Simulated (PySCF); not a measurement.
**Run report: OF2, geometry relaxation**

- system: OF2 (oxygen difluoride)
- method: HF/ma-def2-SVP, RHF (PySCF 2.14.0)

The geometry comes from this level: GFN2-xTB symmetrised. Figures and captions count atoms from 1; the log counts them from 0 in places.

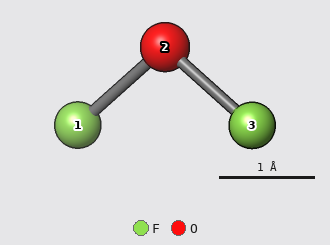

The starting structure (ball-and-stick view, seen at a tilt; atoms are numbered from 1 in the order of the input). Bond lengths as drawn: F–O 1.37 Å.

## Results in brief

```json
{"quantity": "outcome", "value": "converged"}
{"quantity": "total energy", "value": "−273.234641 hartree"}
{"quantity": "basis functions", "value": "54"}
{"quantity": "HOMO", "value": "−15.54 eV"}
{"quantity": "LUMO", "value": "4.30 eV"}
{"quantity": "zero-point energy", "value": "0.006791 hartree"}
{"quantity": "dipole moment", "value": "0.32 D"}
{"quantity": "wavenumbers, lowest and highest", "value": "600 and 1193 cm⁻¹"}
{"quantity": "hardware", "value": "1 thread of Arm Neoverse V1, 24 GiB of memory available, shared host"}
{"quantity": "wall time", "value": "9 s"}
{"quantity": "peak memory", "value": "0.14 GiB"}
```

## Input (job.py)
```python
# oxygen difluoride
from pyscf import gto, symm
from pyscf.hessian import thermo
from pyscf.geomopt.geometric_solver import kernel as optimise

mol = gto.Mole()
mol.atom = '''
F    0.956514  -0.299469   0.494480
O    0.000101   0.575205   0.063042
F   -0.956597  -0.184936  -0.547569
'''
mol.spin = 0
mol.charge = 0
mol.max_memory = 1860
mol.basis = 'ma-def2-svp'
mol.verbose = 3
mol.build()

mf = mol.RHF()
mf.conv_tol = 1e-10
converged, mol_eq = optimise(mf, maxsteps=60, convergence_set='GAU_TIGHT')
print('converged:', converged)
print(mol_eq.tostring())

mf.reset(mol_eq)
mol = mol_eq
mf.kernel()
if not mf.converged:
    mf = mf.newton().run(mf.mo_coeff, mf.mo_occ)
energy = mf.e_tot
print('E(%s) = %.9f' % ('HF', energy))
hess = mf.Hessian().kernel()
modes = thermo.harmonic_analysis(mol, hess)
thermo.dump_normal_mode(mol, modes)
symm.geom.TOLERANCE = 1e-3  # for the symmetry number
th = thermo.thermo(mf, modes['freq_au'], 298.15, 101325)
thermo.dump_thermo(mol, th)
```

Launch command:
```bash
OMP_NUM_THREADS=1 python job.py
```

## What the program printed
```
#|     Arguments passed to driver run_optimizer():      |#
convergence_set           GAU_TIGHT
customengine              <pyscf.geomopt.geometric_solver.PySCFEngine object>
maxiter                   60
----------------------------------------------------------
Custom engine selected.
Bonds will be generated from interatomic distances less than 1.20 times sum of covalent radii
9 internal coordinates being used (instead of 9 Cartesians)
Internal coordinate system (atoms numbered from 1):
Distance 1-2
Distance 2-3
Angle 1-2-3
Translation-X 1-3
Translation-Y 1-3
Translation-Z 1-3
Rotation-A 1-3
Rotation-B 1-3
Rotation-C 1-3
<class 'geometric.internal.Distance'> : 2
<class 'geometric.internal.Angle'> : 1
<class 'geometric.internal.TranslationX'> : 1
<class 'geometric.internal.TranslationY'> : 1
<class 'geometric.internal.TranslationZ'> : 1
<class 'geometric.internal.RotationA'> : 1
<class 'geometric.internal.RotationB'> : 1
<class 'geometric.internal.RotationC'> : 1
> ===== Optimization Info: ====
> Job type: Energy minimization
> Maximum number of optimization cycles: 60
> Initial / maximum trust radius (Angstrom): 0.100 / 0.300
> Convergence Criteria:
> Will converge when all 5 criteria are reached:
>  |Delta-E| < 1.00e-06
>  RMS-Grad  < 1.00e-05
>  Max-Grad  < 1.50e-05
>  RMS-Disp  < 4.00e-05
>  Max-Disp  < 6.00e-05
> === End Optimization Info ===

Geometry optimization cycle 1
Cartesian coordinates (Angstrom)
 Atom        New coordinates             dX        dY        dZ
   F   0.956514  -0.299469   0.494480   -0.000000  0.000000  0.000000
   O   0.000101   0.575205   0.063042    0.000000  0.000000  0.000000
   F  -0.956597  -0.184936  -0.547569    0.000000  0.000000  0.000000

WARN: Mole.unit (angstrom) is changed to Bohr

converged SCF energy = -273.232260803932
--------------- RHF_Scanner gradients ---------------
         x                y                z
0 F     0.0256802150    -0.0125279367     0.0127842228
1 O     0.0000056931     0.0219823054     0.0024102499
2 F    -0.0256859081    -0.0094543687    -0.0151944727
----------------------------------------------
cycle 1: E = -273.232260804  dE = -273.232  norm(grad) = 0.0494865
Step    0 : Gradient = 2.857e-02/3.131e-02 (rms/max) Energy = -273.2322608039
Hessian Eigenvalues: 5.00000e-02 5.00000e-02 5.00000e-02 ... 2.50000e-01 5.17548e-01 5.17557e-01

Geometry optimization cycle 2
Cartesian coordinates (Angstrom)
 Atom        New coordinates             dX        dY        dZ
   F   0.902021  -0.305852   0.463742   -0.054493 -0.006383 -0.030738
   O   0.000103   0.594494   0.065156    0.000002  0.019289  0.002114
   F  -0.902107  -0.197843  -0.518945    0.054490 -0.012907  0.028624
converged SCF energy = -273.234024397553
--------------- RHF_Scanner gradients ---------------
         x                y                z
0 F    -0.0068179682    -0.0061684944    -0.0044338268
1 O     0.0000028376     0.0131537073     0.0014419246
2 F     0.0068151306    -0.0069852128     0.0029919022
----------------------------------------------
cycle 2: E = -273.234024398  dE = -0.00176359  norm(grad) = 0.0195827
Step    1 : Displace = 5.256e-02/6.289e-02 (rms/max) Trust = 1.000e-01 (=) Grad = 1.131e-02/1.323e-02 (rms/max) E (change) = -273.2340243976 (-1.764e-03) Quality = 0.635
Hessian Eigenvalues: 5.00000e-02 5.00000e-02 5.00000e-02 ... 3.49180e-01 5.17552e-01 5.38103e-01

Geometry optimization cycle 3
Cartesian coordinates (Angstrom)
 Atom        New coordinates             dX        dY        dZ
   F   0.921743  -0.296403   0.475649    0.019722  0.009449  0.011906
   O   0.000099   0.573235   0.062825   -0.000004 -0.021259 -0.002330
   F  -0.921825  -0.186032  -0.528521   -0.019718  0.011810 -0.009576
converged SCF energy = -273.234621221707
--------------- RHF_Scanner gradients ---------------
         x                y                z
0 F     0.0003140785     0.0017169556     0.0003611443
1 O    -0.0000005405    -0.0034714358    -0.0003804279
2 F    -0.0003135380     0.0017544802     0.0000192836
----------------------------------------------
cycle 3: E = -273.234621222  dE = -0.000596824  norm(grad) = 0.00430691
Step    2 : Displace = 2.379e-02/2.490e-02 (rms/max) Trust = 1.000e-01 (=) Grad = 2.487e-03/3.492e-03 (rms/max) E (change) = -273.2346212217 (-5.968e-04) Quality = 0.812
Hessian Eigenvalues: 5.00000e-02 5.00000e-02 5.00000e-02 ... 3.92511e-01 5.17552e-01 5.57984e-01

Geometry optimization cycle 4
Cartesian coordinates (Angstrom)
 Atom        New coordinates             dX        dY        dZ
   F   0.919719  -0.298060   0.474352   -0.002024 -0.001657 -0.001297
   O   0.000100   0.576791   0.063215    0.000001  0.003556  0.000390
   F  -0.919801  -0.187931  -0.527614    0.002023 -0.001899  0.000907
converged SCF energy = -273.234640610033
--------------- RHF_Scanner gradients ---------------
         x                y                z
0 F     0.0002288053    -0.0001147309     0.0001135642
1 O     0.0000000871     0.0002021070     0.0000221792
2 F    -0.0002288925    -0.0000873762    -0.0001357434
----------------------------------------------
cycle 4: E = -273.23464061  dE = -1.93883e-05  norm(grad) = 0.000445201
Step    3 : Displace = 3.154e-03/3.577e-03 (rms/max) Trust = 1.414e-01 (+) Grad = 2.570e-04/2.801e-04 (rms/max) E (change) = -273.2346406100 (-1.939e-05) Quality = 1.006
Hessian Eigenvalues: 5.00000e-02 5.00000e-02 5.00000e-02 ... 4.25957e-01 5.11127e-01 5.17552e-01

Geometry optimization cycle 5
Cartesian coordinates (Angstrom)
 Atom        New coordinates             dX        dY        dZ
   F   0.919386  -0.298043   0.474170   -0.000333  0.000016 -0.000182
   O   0.000100   0.576798   0.063216   -0.000000  0.000008  0.000001
   F  -0.919468  -0.187955  -0.527433    0.000333 -0.000024  0.000181
converged SCF energy = -273.234640768873
--------------- RHF_Scanner gradients ---------------
         x                y                z
0 F    -0.0000327410     0.0000165459    -0.0000162365
1 O    -0.0000000011    -0.0000291679    -0.0000031946
2 F     0.0000327421     0.0000126220     0.0000194310
----------------------------------------------
cycle 5: E = -273.234640769  dE = -1.5884e-07  norm(grad) = 6.38691e-05
Step    4 : Displace = 3.103e-04/3.800e-04 (rms/max) Trust = 2.000e-01 (+) Grad = 3.687e-05/4.012e-05 (rms/max) E (change) = -273.2346407689 (-1.588e-07) Quality = 0.858
Hessian Eigenvalues: 5.00000e-02 5.00000e-02 5.00000e-02 ... 4.29886e-01 5.17552e-01 5.78918e-01

Geometry optimization cycle 6
Cartesian coordinates (Angstrom)
 Atom        New coordinates             dX        dY        dZ
   F   0.919428  -0.298046   0.474192    0.000042 -0.000002  0.000023
   O   0.000100   0.576798   0.063216   -0.000000 -0.000001 -0.000000
   F  -0.919510  -0.187952  -0.527455   -0.000042  0.000003 -0.000023
converged SCF energy = -273.234640772164
--------------- RHF_Scanner gradients ---------------
         x                y                z
0 F     0.0000010795     0.0000009140     0.0000006951
1 O     0.0000000017    -0.0000019555    -0.0000002132
2 F    -0.0000010812     0.0000010415    -0.0000004820
----------------------------------------------
cycle 6: E = -273.234640772  dE = -3.29106e-09  norm(grad) = 2.97311e-06
```

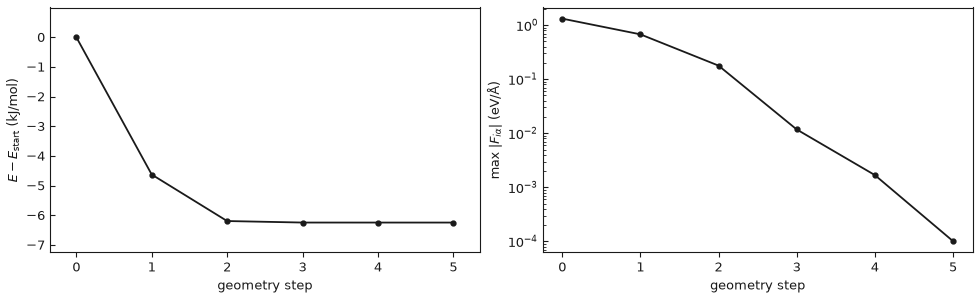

Progress of the relaxation, step by step (steps are counted from 0).

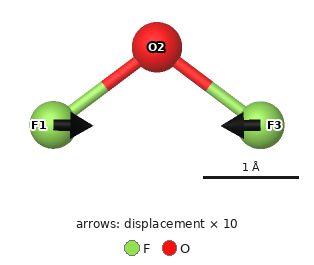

The starting structure with the displacements as black arrows, magnified 10 times (ball-and-stick view, seen on its broad side). The two geometries are laid on each other by the best rigid fit. The energy falls by 6.25 kJ/mol in 5 geometry steps. The largest force component goes from 1.3 to 0.0001 eV/Å. The largest moves after the best rigid fit, 0.042 Å, are those of F1 and F3. By element the largest moves are F 0.042 Å, O 0.002 Å. Among the contacts that change: F1–O2 1.366 → 1.334 Å. Among the angles that change: F1–O2–F3 106.0° → 103.6°. (Atoms are counted from 1 in the order of the input.)

```
Step    5 : Displace = 3.873e-05/4.743e-05 (rms/max) Trust = 2.828e-01 (+) Grad = 1.717e-06/1.967e-06 (rms/max) E (change) = -273.2346407722 (-3.291e-09) Quality = 0.993
Hessian Eigenvalues: 5.00000e-02 5.00000e-02 5.00000e-02 ... 4.29886e-01 5.17552e-01 5.78918e-01
Converged! =D

converged: True
F           0.91942791       -0.29804560        0.47419239
O           0.00009992        0.57679765        0.06321580
F          -0.91950983       -0.18795205       -0.52745519
converged SCF energy = -273.234640772177
E(HF) = -273.234640772
Mode                                 0                   1                   2
Irrep
Freq [cm^-1]                      600.2825           1187.0171           1193.4940
Reduced mass [au]                  18.4822             17.0928             17.2088
Force const [Dyne/A]                3.9239             14.1898             14.4424
Char temp [K]                     863.6728           1707.8533           1717.1722
Normal mode                   x     y     z       x     y     z       x     y     z
       0   F                -0.13 -0.03 -0.07   -0.07  0.07 -0.03   -0.07  0.08 -0.03
       1   O                 0.00  0.10  0.01    0.17 -0.01  0.09   -0.00 -0.19 -0.02
       2   F                 0.13 -0.05  0.06   -0.07 -0.06 -0.05    0.07  0.07  0.04
temperature 298.1500 [K]
pressure 101325.00 [Pa]
Rotational constants [GHz] 65.99936 12.09937 10.22489
Symmetry number 2
Zero-point energy (ZPE) 0.00679 [Eh]   17829.105 [J/mol]
                           tot       elec      trans        rot        vib
Entropy [J/mol/K]       243.686      0.000    158.494     82.952      2.240
Cv [J/mol/K]             31.026      0.000     12.472     12.472      6.083
Cp [J/mol/K]             39.341      0.000     20.786     12.472      6.083
Internal energy [J/mol]                      3718.434   3718.434  18340.164
Internal energy [Eh]   -273.22482  -273.23464
Enthalpy [J/mol]                             6197.391   3718.434  18340.164
Enthalpy [Eh]          -273.22388
Gibbs free energy [J/mol]                  -41057.663 -21013.787  17672.437
Gibbs free energy [Eh] -273.25155
```

## Trajectory as extended XYZ (Å, eV, eV/Å), 6 frames, from step=0 to step=5
```
3
Properties=species:S:1:pos:R:3:forces:R:3 step=0 energy=-7435.02858
F     0.9565   -0.2995    0.4945   -1.3205   0.6442  -0.6574
O     0.0001    0.5752    0.0630   -0.0003  -1.1304  -0.1239
F    -0.9566   -0.1849   -0.5476    1.3208   0.4862   0.7813
3
Properties=species:S:1:pos:R:3:forces:R:3 step=1 energy=-7435.07657
F     0.9020   -0.3059    0.4637    0.3506   0.3172   0.2280
O     0.0001    0.5945    0.0652   -0.0001  -0.6764  -0.0741
F    -0.9021   -0.1978   -0.5189   -0.3504   0.3592  -0.1538
3
Properties=species:S:1:pos:R:3:forces:R:3 step=2 energy=-7435.09281
F     0.9217   -0.2964    0.4756   -0.0162  -0.0883  -0.0186
O     0.0001    0.5732    0.0628    0.0000   0.1785   0.0196
F    -0.9218   -0.1860   -0.5285    0.0161  -0.0902  -0.0010
3
Properties=species:S:1:pos:R:3:forces:R:3 step=3 energy=-7435.09334
F     0.9197   -0.2981    0.4744   -0.0118   0.0059  -0.0058
O     0.0001    0.5768    0.0632    0.0000  -0.0104  -0.0011
F    -0.9198   -0.1879   -0.5276    0.0118   0.0045   0.0070
3
Properties=species:S:1:pos:R:3:forces:R:3 step=4 energy=-7435.09335
F     0.9194   -0.2980    0.4742    0.0017  -0.0009   0.0008
O     0.0001    0.5768    0.0632    0.0000   0.0015   0.0002
F    -0.9195   -0.1880   -0.5274   -0.0017  -0.0006  -0.0010
3
Properties=species:S:1:pos:R:3:forces:R:3 step=5 energy=-7435.09335
F     0.9194   -0.2980    0.4742   -0.0001   0.0000   0.0000
O     0.0001    0.5768    0.0632    0.0000   0.0001   0.0000
F    -0.9195   -0.1880   -0.5275    0.0001  -0.0001   0.0000
```

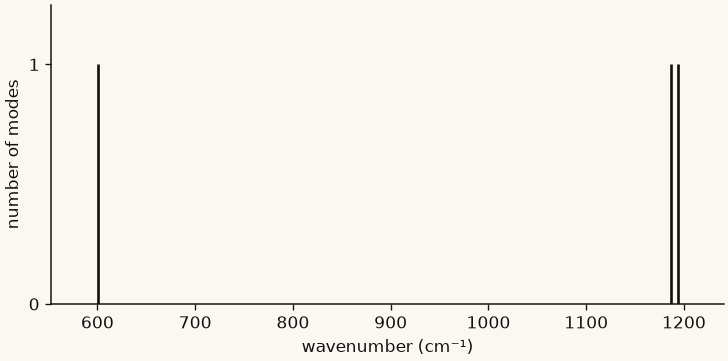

Harmonic vibrational wavenumbers from the force constants; neighbouring modes closer than 3 cm⁻¹ are counted in one stick. 3 modes from 600 to 1193 cm⁻¹, none imaginary.

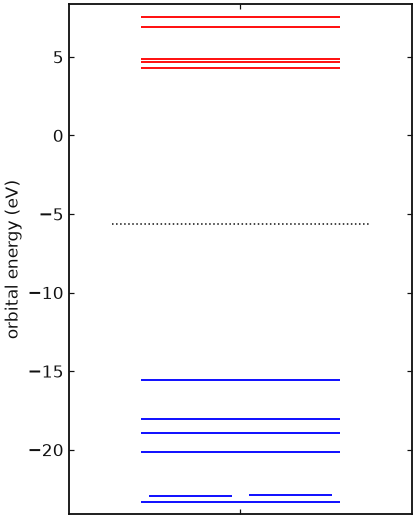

Orbital energies near the frontier; the dotted line parts filled from empty levels, and levels within 0.02 eV of each other stand side by side. Highest filled −15.54 eV, lowest empty 4.30 eV, 19.84 eV apart.
